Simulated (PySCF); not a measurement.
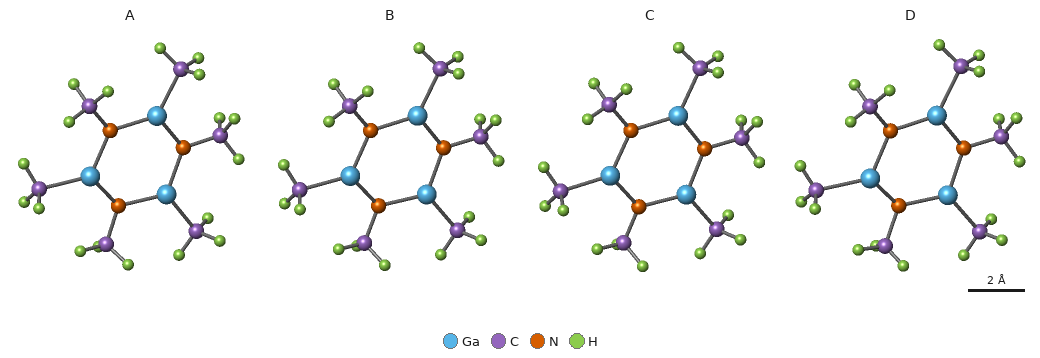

4 geometries from one relaxation of C6H18Ga3N3, in shuffled order. A ball-and-stick model, seen at a tilt.

The start comes from GFN2-xTB. Its atoms were then displaced at random by about 0.03 Å.

Theory: PySCF 2.14.0, density-fitted response routines, PBE0-D3(BJ)/def2-SVP geometry optimisation, gas phase. 

Put them in the order of the run, from the start to the converged end.

D, A, B, C. They are steps 0, 1, 2, 7, at +30.5 kcal/mol, +1.93 kcal/mol, +0.49 kcal/mol relative to the last. An H atom moves most after the best rigid fit: 0.32 Å. Largest moves by element: H 0.32 Å, C 0.19 Å, N 0.10 Å, Ga 0.10 Å. Near-neighbour distances that change, for instance: C–H 0.977 → 1.105 Å, C–Ga 2.055 → 1.966 Å, C–N 1.544 → 1.455 Å, C–H 1.027 → 1.102 Å. Bond angles that change, for instance: N–C–H 103.8° → 112.9°, H–C–H 114.6° → 106.1°, C–Ga–N 126.3° → 121.0°. Over 7 geometry steps the energy falls by 30.5 kcal/mol. Cost: 12 min on 2 threads of Intel(R) Xeon(R) Platinum 8175M CPU @ 2.50GHz, with other jobs on the host.
